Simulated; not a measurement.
# C16H21B (SMILES C=C(C)[C@]12C[C@](B3/C=C\C=C/[C@H](C)/C=C\3)(C1)C2): MP2/LANL2DZ (sfX2C)

What is the energy difference between two shapes of C16H21B at MP2/LANL2DZ (sfX2C)? 

Program for the calculation: unnamed code.

8 further runs of the same task are left out: 1 for a known fault of the program, 1 that didn't finish, 6 set aside as unsound or not needed.

### Step 1. Starting point

C16H21B: 38 atoms, total charge 0, spin state singlet. As SMILES, `C=C(C)[C@]12C[C@](B3/C=C\C=C/[C@H](C)/C=C\3)(C1)C2`. The shape is that of a GFN2-xTB optimisation. This is one conformer, not always the lowest.

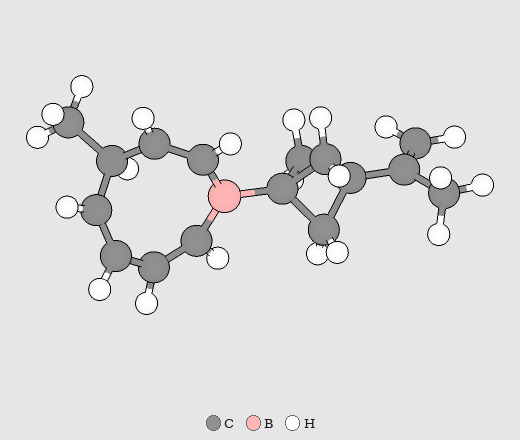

The structure, seen from a chosen angle (carbon grey, boron pink, hydrogen white).

### Step 2. Energy and forces at MP2/LANL2DZ (sfX2C)

run.yaml reads:

```yaml
crystal:
  periodic: [false, false, false]
  atoms:
    - {symbol: C, position_ang: [-4.711680, 1.110210, 1.119660]}
    - {symbol: C, position_ang: [-4.180470, 0.389820, 0.143100]}
    - {symbol: C, position_ang: [-4.995290, -0.249510, -0.940570]}
    - {symbol: C, position_ang: [-2.719050, 0.162210, 0.050360]}
    - {symbol: C, position_ang: [-1.630680, 0.626130, 1.029550]}
    - {symbol: C, position_ang: [-0.860240, -0.137100, -0.089750]}
    - {symbol: B, position_ang: [0.698870, -0.344350, -0.130220]}
    - {symbol: C, position_ang: [1.245310, -1.484830, 0.753850]}
    - {symbol: C, position_ang: [2.401020, -2.184720, 0.694590]}
    - {symbol: C, position_ang: [3.594160, -1.921060, -0.066810]}
    - {symbol: C, position_ang: [4.170890, -0.733200, -0.278750]}
    - {symbol: C, position_ang: [3.630040, 0.569390, 0.217500]}
    - {symbol: C, position_ang: [4.729670, 1.578290, 0.526610]}
    - {symbol: C, position_ang: [2.759740, 0.988800, -0.930020]}
    - {symbol: C, position_ang: [1.497920, 0.574320, -1.079440]}
    - {symbol: C, position_ang: [-1.991250, -1.195880, 0.006480]}
    - {symbol: C, position_ang: [-1.779530, 0.610900, -1.087770]}
    - {symbol: H, position_ang: [-4.102390, 1.557220, 1.886520]}
    - {symbol: H, position_ang: [-5.773080, 1.280820, 1.189730]}
    - {symbol: H, position_ang: [-4.672850, 0.115380, -1.915180]}
    - {symbol: H, position_ang: [-4.853520, -1.329820, -0.925940]}
    - {symbol: H, position_ang: [-6.052490, -0.031260, -0.814410]}
    - {symbol: H, position_ang: [-1.445360, 1.696720, 1.093350]}
    - {symbol: H, position_ang: [-1.628950, 0.170760, 2.018030]}
    - {symbol: H, position_ang: [0.515210, -1.912810, 1.437540]}
    - {symbol: H, position_ang: [2.463750, -3.109960, 1.264280]}
    - {symbol: H, position_ang: [4.112270, -2.807350, -0.416610]}
    - {symbol: H, position_ang: [5.087440, -0.679860, -0.851590]}
    - {symbol: H, position_ang: [3.010890, 0.393770, 1.101200]}
    - {symbol: H, position_ang: [5.346850, 1.757990, -0.351910]}
    - {symbol: H, position_ang: [5.368280, 1.208960, 1.326180]}
    - {symbol: H, position_ang: [4.294420, 2.524070, 0.841760]}
    - {symbol: H, position_ang: [3.238190, 1.626750, -1.664690]}
    - {symbol: H, position_ang: [0.965410, 0.965110, -1.941130]}
    - {symbol: H, position_ang: [-2.036670, -1.797320, 0.912650]}
    - {symbol: H, position_ang: [-2.145300, -1.814100, -0.876340]}
    - {symbol: H, position_ang: [-1.627850, 1.683810, -1.192120]}
    - {symbol: H, position_ang: [-1.923730, 0.141670, -2.059690]}
basis:
  gaussian: {orbitals: LANL2DZ.json}
hamiltonian: {pseudopotentials: {relativity: scalar}}
correlation: {method: mp2, electrons: outside_noble_gas}
accuracy: high
output: {forces: true}
```

The basis set LANL2DZ is read from a file made from the Basis Set Exchange's data (not shown).

Launch:

```sh
$ dft run run.yaml --threads 8 --pin off --max-ram 17400MiB --events-out events.jsonl --progress --plain --runs-dir runs
```

What it wrote, cut to the lines that bear on the results:

```text
Warning: RAYON_NUM_THREADS=8 ignored (pool sized by the plan → 8); use --threads N
Functional definition: HF
  name "HF"
[...]
5454 factors; integrals over basis functions are off by at most 2.9e-8 eV
[...]
mean field -17488.53239836 eV, -642.6917114868 hartree, gradient 2.0e-8 eV, S^2 0.000000; 0 other end points of the search recorded, 0 dependent functions left out; unrestricted orbitals would lower it
[...]
17 core orbitals not correlated: weight in the atoms' cores, before any rotation towards them, 1.000 or more for the frozen orbitals, at most 0.000 for the correlated occupied ones
reference -17488.53239836 eV, -642.6917114868 hartree; 44, 44 occupied and 134, 134 virtual orbitals, 5454 factors
second order -37.99404748 eV of doubles, -0.00000000 eV of singles
[...]
Total energy: -17526.52644585 eV, -644.0879669786 hartree
Relativity: scalar
Atom 0 at    -4.711680     1.110210     1.119660 Å, force    -0.859082     1.114527     1.509162 eV/Å
Atom 1 at    -4.180470     0.389820     0.143100 Å, force     0.839785    -0.846811    -1.108309 eV/Å
Atom 2 at    -4.995290    -0.249510    -0.940570 Å, force    -0.185227    -0.150660    -0.252459 eV/Å
Atom 3 at    -2.719050     0.162210     0.050360 Å, force    -2.188954     0.369050     0.174974 eV/Å
Atom 4 at    -1.630680     0.626130     1.029550 Å, force     0.318283     0.989258     1.664968 eV/Å
Atom 5 at    -0.860240    -0.137100    -0.089750 Å, force     2.726794    -0.533445    -0.342815 eV/Å
[...]
Atom 22 at    -1.445360     1.696720     1.093350 Å, force     0.071931     0.600872    -0.011488 eV/Å
Atom 23 at    -1.628950     0.170760     2.018030 Å, force    -0.030636    -0.307597     0.533492 eV/Å
Atom 24 at     0.515210    -1.912810     1.437540 Å, force    -0.414894    -0.259281     0.297869 eV/Å
Atom 25 at     2.463750    -3.109960     1.264280 Å, force    -0.057938    -0.413470     0.295681 eV/Å
Atom 26 at     4.112270    -2.807350    -0.416610 Å, force     0.289546    -0.384241    -0.214266 eV/Å
Atom 27 at     5.087440    -0.679860    -0.851590 Å, force     0.569881    -0.002964    -0.288904 eV/Å
Atom 28 at     3.010890     0.393770     1.101200 Å, force    -0.191237    -0.012466     0.378901 eV/Å
Atom 29 at     5.346850     1.757990    -0.351910 Å, force     0.375456     0.127568    -0.495039 eV/Å
Atom 30 at     5.368280     1.208960     1.326180 Å, force     0.392791    -0.142595     0.446392 eV/Å
Atom 31 at     4.294420     2.524070     0.841760 Å, force    -0.171086     0.569326     0.187639 eV/Å
Atom 32 at     3.238190     1.626750    -1.664690 Å, force     0.245306     0.423330    -0.431125 eV/Å
Atom 33 at     0.965410     0.965110    -1.941130 Å, force    -0.342730     0.224733    -0.448663 eV/Å
Atom 34 at    -2.036670    -1.797320     0.912650 Å, force    -0.008115    -0.275036     0.531089 eV/Å
Atom 35 at    -2.145300    -1.814100    -0.876340 Å, force    -0.100476    -0.289832    -0.512838 eV/Å
Atom 36 at    -1.627850     1.683810    -1.192120 Å, force     0.095583     0.582150    -0.013278 eV/Å
Atom 37 at    -1.923730     0.141670    -2.059690 Å, force    -0.087280    -0.295712    -0.513163 eV/Å
Dipole moment:     0.369378    -0.073475    -0.050725 e Å
```

It took 21 s on 8 threads of Intel Xeon 6975P-C (Granite Rapids), shared host; peak memory 2.2 GiB.

### Step 3. The distorted shape

run.yaml reads:

```yaml
crystal:
  periodic: [false, false, false]
  atoms:
    - {symbol: C, position_ang: [-4.619561, 0.942282, 1.041073]}
    - {symbol: C, position_ang: [-4.260426, 0.383346, 0.078271]}
    - {symbol: C, position_ang: [-5.055188, -0.370807, -1.043953]}
    - {symbol: C, position_ang: [-2.435657, 0.146923, 0.009282]}
    - {symbol: C, position_ang: [-1.715525, 0.605394, 1.073241]}
    - {symbol: C, position_ang: [-0.870100, -0.109844, -0.156046]}
    - {symbol: B, position_ang: [0.575258, -0.218374, -0.099054]}
    - {symbol: C, position_ang: [1.140844, -1.397931, 0.696665]}
    - {symbol: C, position_ang: [2.480502, -2.095677, 0.659680]}
    - {symbol: C, position_ang: [3.729895, -1.986130, 0.031801]}
    - {symbol: C, position_ang: [4.210133, -0.719827, -0.169933]}
    - {symbol: C, position_ang: [3.533127, 0.466844, 0.145232]}
    - {symbol: C, position_ang: [4.884231, 1.723565, 0.552437]}
    - {symbol: C, position_ang: [2.734799, 1.009495, -1.099014]}
    - {symbol: C, position_ang: [1.522515, 0.587961, -0.962761]}
    - {symbol: C, position_ang: [-1.737544, -1.244585, 0.071801]}
    - {symbol: C, position_ang: [-1.826402, 0.685696, -0.896600]}
    - {symbol: H, position_ang: [-4.076134, 1.593247, 1.776513]}
    - {symbol: H, position_ang: [-5.731371, 1.234631, 1.335441]}
    - {symbol: H, position_ang: [-4.627028, 0.182971, -1.878071]}
    - {symbol: H, position_ang: [-4.900535, -1.250686, -0.829904]}
    - {symbol: H, position_ang: [-6.054351, -0.114788, -0.796227]}
    - {symbol: H, position_ang: [-1.521248, 1.726496, 1.223035]}
    - {symbol: H, position_ang: [-1.549928, 0.326916, 2.186233]}
    - {symbol: H, position_ang: [0.422316, -1.788360, 1.228688]}
    - {symbol: H, position_ang: [2.433424, -3.064008, 1.239704]}
    - {symbol: H, position_ang: [4.119986, -2.731395, -0.277899]}
    - {symbol: H, position_ang: [5.037843, -0.566495, -0.750652]}
    - {symbol: H, position_ang: [2.958602, 0.460365, 1.173559]}
    - {symbol: H, position_ang: [5.244405, 1.749339, -0.326328]}
    - {symbol: H, position_ang: [5.292173, 1.196193, 1.367946]}
    - {symbol: H, position_ang: [4.195311, 2.524940, 0.758127]}
    - {symbol: H, position_ang: [3.385074, 1.746825, -1.744576]}
    - {symbol: H, position_ang: [0.916742, 0.968320, -1.889169]}
    - {symbol: H, position_ang: [-2.243500, -1.785825, 0.979857]}
    - {symbol: H, position_ang: [-2.161127, -1.804841, -0.799447]}
    - {symbol: H, position_ang: [-1.524626, 1.580590, -1.215034]}
    - {symbol: H, position_ang: [-2.065237, 0.181448, -2.176700]}
basis:
  gaussian: {orbitals: LANL2DZ.json}
hamiltonian: {pseudopotentials: {relativity: scalar}}
correlation: {method: mp2, electrons: outside_noble_gas}
accuracy: high
output: {forces: true}
```

The basis set LANL2DZ is read from a file made from the Basis Set Exchange's data (not shown).

Launch:

```sh
$ dft run run.yaml --threads 8 --pin off --max-ram 17400MiB --events-out events.jsonl --progress --plain --runs-dir runs
```

What it wrote, cut to the lines that bear on the results:

```text
Warning: RAYON_NUM_THREADS=8 ignored (pool sized by the plan → 8); use --threads N
[... 2 set-up lines as earlier in the session ...]
[...]
5447 factors; integrals over basis functions are off by at most 2.4e-8 eV
[...]
mean field -17470.43454296 eV, -642.0266275678 hartree, gradient 1.6e-8 eV, S^2 0.000000; 1 other end points of the search recorded, 0 dependent functions left out; unrestricted orbitals would lower it
17 core orbitals not correlated: weight in the atoms' cores, before any rotation towards them, 1.000 or more for the frozen orbitals, at most 0.000 for the correlated occupied ones
reference -17470.43454296 eV, -642.0266275678 hartree; 44, 44 occupied and 134, 134 virtual orbitals, 5447 factors
second order -39.00316662 eV of doubles, -0.00000000 eV of singles
[...]
Total energy: -17509.43770957 eV, -643.4599675036 hartree
Relativity: scalar
[...]
Atom 28 at     2.958602     0.460365     1.173559 Å, force     0.442506    -0.103106    -2.080153 eV/Å
Atom 29 at     5.244405     1.749339    -0.326328 Å, force     4.108080     0.477805    -6.828201 eV/Å
Atom 30 at     5.292173     1.196193     1.367946 Å, force     1.378950    -0.147999     1.169634 eV/Å
Atom 31 at     4.195311     2.524940     0.758127 Å, force     0.143181     1.040889     0.627154 eV/Å
Atom 32 at     3.385074     1.746825    -1.744576 Å, force    -1.931605    -1.606459     0.448471 eV/Å
Atom 33 at     0.916742     0.968320    -1.889169 Å, force     0.169627    -0.270891     0.953033 eV/Å
Atom 34 at    -2.243500    -1.785825     0.979857 Å, force     2.348237     0.940100    -0.681663 eV/Å
Atom 35 at    -2.161127    -1.804841    -0.799447 Å, force     1.101539    -0.001464    -0.144228 eV/Å
Atom 36 at    -1.524626     1.580590    -1.215034 Å, force     0.367819     4.645782     0.056104 eV/Å
Atom 37 at    -2.065237     0.181448    -2.176700 Å, force     0.635198     0.892595     3.474800 eV/Å
Dipole moment:     0.394566    -0.023044    -0.025616 e Å
```

Run time: 22 s. Hardware: 8 threads of Intel Xeon 6975P-C (Granite Rapids), shared host; peak memory 2.2 GiB.

### Step 4. Summary of results

Level: MP2/LANL2DZ (sfX2C), 17 core orbitals frozen.

| quantity | value |
| --- | --- |
| first shape: total energy | -644.08797 Eh |
| first shape: dipole moment (correlated density) | 1.83 D |
| first shape: correlation energy (17 core orbitals frozen) | -1396.3 mEh |
| first shape: largest force on an atom | 2.800 eV/Å |
| distorted shape: total energy | -643.45997 Eh |
| distorted shape: dipole moment (correlated density) | 1.90 D |
| distorted shape: correlation energy (17 core orbitals frozen) | -1433.3 mEh |
| distorted shape: largest force on an atom | 27.454 eV/Å |
| energy change with the atoms displaced | 17.089 eV |

In words: With the atoms displaced the energy rises by 17.09 eV (394 kcal/mol). The first shape isn't relaxed at this level, so the change isn't measured from a minimum. The largest force (first shape) is 2.80 eV/Å: the shape isn't a stationary point for this species at this level. The restricted solution (first shape) is unstable to spin breaking: an unrestricted one lies lower. Mulliken charges (first shape) run from -0.72 on C3 to +0.39 on C2; they depend strongly on the basis. The restricted solution (distorted shape) is unstable to spin breaking: an unrestricted one lies lower.
